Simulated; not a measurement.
Geometry relaxation of AlH2O

System: AlH2O, multiplicity 2.
Method: HF/STO-3G, UHF.

The geometry comes from this level: PBE0-D4/def2-TZVP. Figures and captions count atoms from 1; the log counts them from 0 in places.

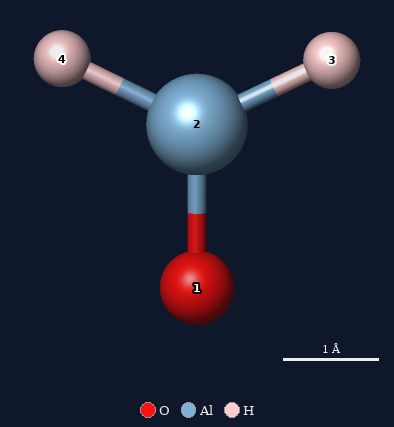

**Figure 1.** The input geometry (ball-and-stick view, seen on its broad side; atoms are numbered from 1 in the order of the input). Sticks mark near contacts.

### The input
```yaml
basis:
  gaussian: {orbitals: STO-3G}
crystal:
  periodic: [false, false, false]
  atoms:
    - {symbol: O, position_ang: [0.062600, -0.856300, 1.401400]}
    - {symbol: Al, position_ang: [0.011300, 0.029900, -0.080400]}
    - {symbol: H, position_ang: [-1.149600, -0.360800, -1.076000]}
    - {symbol: H, position_ang: [1.131100, 1.126800, -0.265300]}
hamiltonian: {xc: hf}
output: {orbitals: {seedname: orbitals}}
magnetization: {spin_polarized: true, initial_magnetization: 1}
relax: {f_tol: 0.002}
```

Launch command:
```bash
dft run job.yaml --threads 1 --pin off --max-ram 3480MiB --events-out events.jsonl --progress --plain --runs-dir runs
```

### Log
```
The last accepted step is kept in runs//last_step.txt (removed where the run ends without a failure and the disk answers)
Functional definition: HF
  name "HF"
  exchange = exact_x
  correlation = 0
205 factors; integrals over basis functions are off by at most 1.3e-5 eV
mean field evaluation 1: about -8536.7940 eV, gradient 2.5e1 eV
mean field evaluation 2: about -8536.7996 eV, gradient 2.5e1 eV
mean field evaluation 4: about -8544.2415 eV, gradient 3.9e0 eV
mean field evaluation 8: about -8544.4932 eV, gradient 1.4e-3 eV
mean field evaluation 16: about -8544.2835 eV, gradient 4.6e-1 eV
mean field evaluation 32: about -8544.4209 eV, gradient 4.3e-1 eV
mean field evaluation 64: about -8544.4716 eV, gradient 9.6e-1 eV
mean field -8544.49181243 eV, -314.0042824423 hartree, gradient 2.0e-5 eV, S^2 0.756200; 2 other end points of the search recorded, 0 dependent functions left out
the calculation of the forces begins
reference -8544.49181243 eV, -314.0042824423 hartree; 12, 11 occupied and 4, 5 virtual orbitals, 205 factors
relax step   1: F+E_penalty+E_count = -8544.49181243 eV  Δ(F+E_penalty+E_count) = +0.000e0 eV  max|allowed force component| = 1.787e0 eV/Å  Δτ_max = 0.0000 Å  (137 SCF iters, accepted)
these checks for a lower state are left out or cut short: starts, cluster_reference, orbital_swaps, neighbouring_geometries, increment
205 factors; integrals over basis functions are off by at most 1.3e-5 eV
mean field -8544.72952815 eV, -314.0130183338 hartree, gradient 1.1e-5 eV, S^2 0.755812; 0 other end points of the search recorded, 0 dependent functions left out
the calculation of the forces begins
reference -8544.72952815 eV, -314.0130183338 hartree; 12, 11 occupied and 4, 5 virtual orbitals, 205 factors
relax step   2: F+E_penalty+E_count = -8544.72952815 eV  Δ(F+E_penalty+E_count) = -2.377e-1 eV  max|allowed force component| = 9.699e-1 eV/Å  Δτ_max = 0.1552 Å  (29 SCF iters, accepted)
these checks for a lower state are left out or cut short: starts, cluster_reference, orbital_swaps, neighbouring_geometries, increment
205 factors; integrals over basis functions are off by at most 1.3e-5 eV
mean field -8544.77033668 eV, -314.0145180195 hartree, gradient 1.4e-5 eV, S^2 0.755805; 0 other end points of the search recorded, 0 dependent functions left out
the calculation of the forces begins
reference -8544.77033668 eV, -314.0145180195 hartree; 12, 11 occupied and 4, 5 virtual orbitals, 205 factors
relax step   3: F+E_penalty+E_count = -8544.77033668 eV  Δ(F+E_penalty+E_count) = -4.081e-2 eV  max|allowed force component| = 1.642e-1 eV/Å  Δτ_max = 0.0372 Å  (29 SCF iters, accepted)
these checks for a lower state are left out or cut short: starts, cluster_reference, orbital_swaps, neighbouring_geometries, increment
205 factors; integrals over basis functions are off by at most 1.3e-5 eV
mean field -8544.77100698 eV, -314.0145426529 hartree, gradient 1.4e-5 eV, S^2 0.755770; 0 other end points of the search recorded, 0 dependent functions left out
the calculation of the forces begins
reference -8544.77100698 eV, -314.0145426529 hartree; 12, 11 occupied and 4, 5 virtual orbitals, 205 factors
relax step   4: F+E_penalty+E_count = -8544.77100698 eV  Δ(F+E_penalty+E_count) = -6.703e-4 eV  max|allowed force component| = 3.804e-2 eV/Å  Δτ_max = 0.0059 Å  (30 SCF iters, accepted)
these checks for a lower state are left out or cut short: starts, cluster_reference, orbital_swaps, neighbouring_geometries, increment
205 factors; integrals over basis functions are off by at most 1.3e-5 eV
mean field evaluation 96: about -8544.7710 eV, gradient 3.6e-5 eV
mean field -8544.77102115 eV, -314.0145431735 hartree, gradient 1.4e-5 eV, S^2 0.755748; 0 other end points of the search recorded, 0 dependent functions left out
the calculation of the forces begins
reference -8544.77102115 eV, -314.0145431735 hartree; 12, 11 occupied and 4, 5 virtual orbitals, 205 factors
relax step   5: F+E_penalty+E_count = -8544.77102115 eV  Δ(F+E_penalty+E_count) = -1.417e-5 eV  max|allowed force component| = 2.084e-2 eV/Å  Δτ_max = 0.0018 Å  (30 SCF iters, accepted)
these checks for a lower state are left out or cut short: starts, cluster_reference, orbital_swaps, neighbouring_geometries, increment
205 factors; integrals over basis functions are off by at most 1.3e-5 eV
mean field -8544.77103891 eV, -314.0145438263 hartree, gradient 1.4e-5 eV, S^2 0.755754; 0 other end points of the search recorded, 0 dependent functions left out
the calculation of the forces begins
reference -8544.77103891 eV, -314.0145438263 hartree; 12, 11 occupied and 4, 5 virtual orbitals, 205 factors
relax step   6: F+E_penalty+E_count = -8544.77103891 eV  Δ(F+E_penalty+E_count) = -1.776e-5 eV  max|allowed force component| = 4.304e-4 eV/Å  Δτ_max = 0.0013 Å  (30 SCF iters, accepted)
205 factors; integrals over basis functions are off by at most 1.3e-5 eV
mean field evaluation 128: about -8544.5371 eV, gradient 5.6e-1 eV
mean field evaluation 160: about -8544.7237 eV, gradient 1.2e0 eV
```

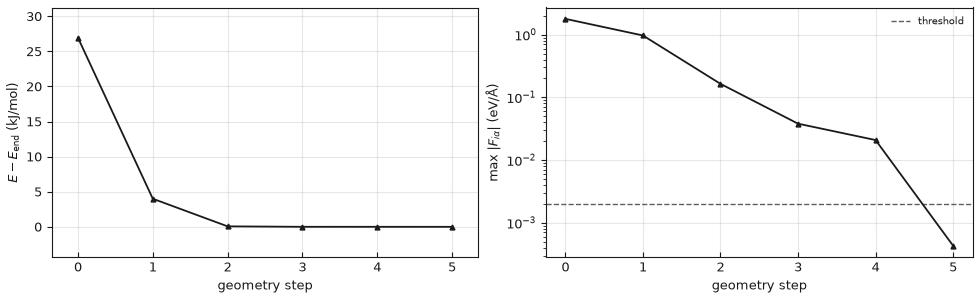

**Figure 2.** Progress of the relaxation, step by step (the first geometry is step 0 here and step 1 in the log).

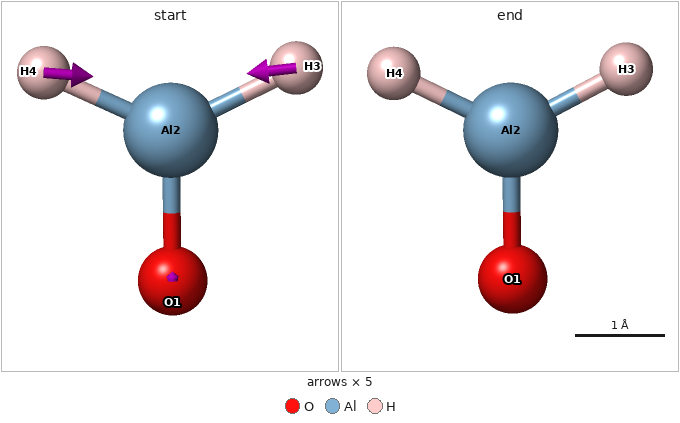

**Figure 3.** Before (left) and after (right) the relaxation, at one scale (ball-and-stick view, seen at a tilt). The pink arrows give the displacements, magnified 5 times. The largest moves after the best rigid fit, 0.11 Å, are those of H3 and H4. By element the largest moves are H 0.11 Å, O 0.02 Å. Al stays in place. Among the contacts that change: Al2–H3 1.578 → 1.472 Å, O1–Al2 1.727 → 1.707 Å. Among the angles that change: H3–Al2–H4 128.3° → 125.4°. After 5 geometry steps the energy has fallen by 26.9 kJ/mol. The largest force component goes from 1.8 to 0.00043 eV/Å. (Atoms are counted from 1 in the order of the input.)

```
mean field -8544.77103891 eV, -314.0145438263 hartree, gradient 1.4e-5 eV, S^2 0.755754; 3 other end points of the search recorded, 0 dependent functions left out
the calculation of the forces begins
reference -8544.77103891 eV, -314.0145438263 hartree; 12, 11 occupied and 4, 5 virtual orbitals, 205 factors
Total energy: -8544.77103891 eV, -314.0145438263 hartree
Atom 0 at     0.061984    -0.845427     1.383166 Å, force     0.000016     0.000013    -0.000075 eV/Å
Atom 1 at     0.011213     0.030504    -0.081340 Å, force    -0.000083     0.000367    -0.000430 eV/Å
Atom 2 at    -1.058994    -0.307674    -1.034324 Å, force     0.000171    -0.000100     0.000302 eV/Å
Atom 3 at     1.041197     1.062197    -0.287802 Å, force    -0.000105    -0.000280     0.000203 eV/Å
Dipole moment:    -0.007022     0.121317    -0.202864 e Å
```

### Trajectory as extended XYZ (Å, eV, eV/Å), 6 frames, from step=1 to step=6
```
4
Properties=species:S:1:pos:R:3:forces:R:3 step=1 energy=-8544.49181
O     0.0626   -0.8563    1.4014   -0.0196   0.3408  -0.5700
Al    0.0113    0.0299   -0.0804   -0.0359   0.5934  -0.9922
H    -1.1496   -0.3608   -1.0760    1.7869   0.6802   1.4066
H     1.1311    1.1268   -0.2653   -1.7314  -1.6144   0.1556
4
Properties=species:S:1:pos:R:3:forces:R:3 step=2 energy=-8544.72953
O     0.0622   -0.8489    1.3890   -0.0086   0.1438  -0.2399
Al    0.0111    0.0314   -0.0826    0.0354  -0.5801   0.9699
H    -1.0249   -0.2841   -1.0244   -0.7969  -0.2927  -0.6438
H     1.0070    1.0412   -0.3022    0.7701   0.7290  -0.0862
4
Properties=species:S:1:pos:R:3:forces:R:3 step=3 energy=-8544.77034
O     0.0621   -0.8480    1.3875   -0.0041   0.0761  -0.1280
Al    0.0113    0.0301   -0.0809    0.0048  -0.0964   0.1642
H    -1.0548   -0.3034   -1.0352   -0.0677  -0.0338  -0.0421
H     1.0368    1.0609   -0.2917    0.0671   0.0541   0.0059
4
Properties=species:S:1:pos:R:3:forces:R:3 step=4 energy=-8544.77101
O     0.0621   -0.8461    1.3841   -0.0021   0.0239  -0.0380
Al    0.0109    0.0309   -0.0813    0.0037  -0.0230   0.0317
H    -1.0590   -0.3076   -1.0348    0.0024   0.0016   0.0043
H     1.0413    1.0623   -0.2882   -0.0040  -0.0025   0.0020
4
Properties=species:S:1:pos:R:3:forces:R:3 step=5 energy=-8544.77102
O     0.0618   -0.8452    1.3834    0.0024  -0.0116   0.0144
Al    0.0119    0.0294   -0.0813   -0.0074   0.0208  -0.0174
H    -1.0589   -0.3070   -1.0343    0.0018  -0.0051   0.0012
H     1.0406    1.0624   -0.2880    0.0032  -0.0042   0.0017
4
Properties=species:S:1:pos:R:3:forces:R:3 step=6 energy=-8544.77104
O     0.0620   -0.8454    1.3832    0.0000   0.0000  -0.0001
Al    0.0112    0.0305   -0.0813   -0.0001   0.0004  -0.0004
H    -1.0590   -0.3077   -1.0343    0.0002  -0.0001   0.0003
H     1.0412    1.0622   -0.2878   -0.0001  -0.0003   0.0002
```

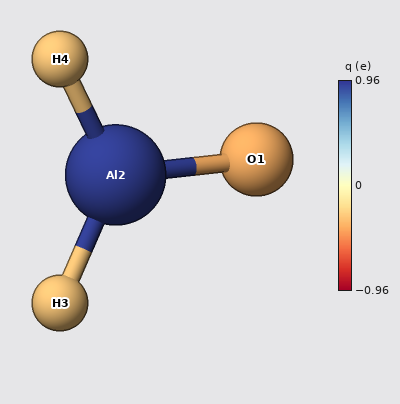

**Figure 4.** Mulliken charges, as the colour of each atom (ball-and-stick view, seen at a tilt; atoms are numbered from 1 in the order of the input; Mulliken charges depend strongly on the basis). By element: O −0.37, Al +0.92 and H −0.28 e.

### Results in brief

- outcome: converged
- total energy: −314.014544 hartree
- basis functions: 16
- largest force: 0.001 eV/Å
- ⟨S²⟩: 0.756
- SCF solution under orbital rotations: stable
- HOMO (either spin): −8.24 eV
- LUMO (either spin): 9.33 eV
- dipole moment: 1.14 D
- hardware: 1 thread of Intel Xeon (Granite Rapids), 16 GiB of memory available, shared host
- wall time: 0.82 s
- peak memory: 0.1 GiB
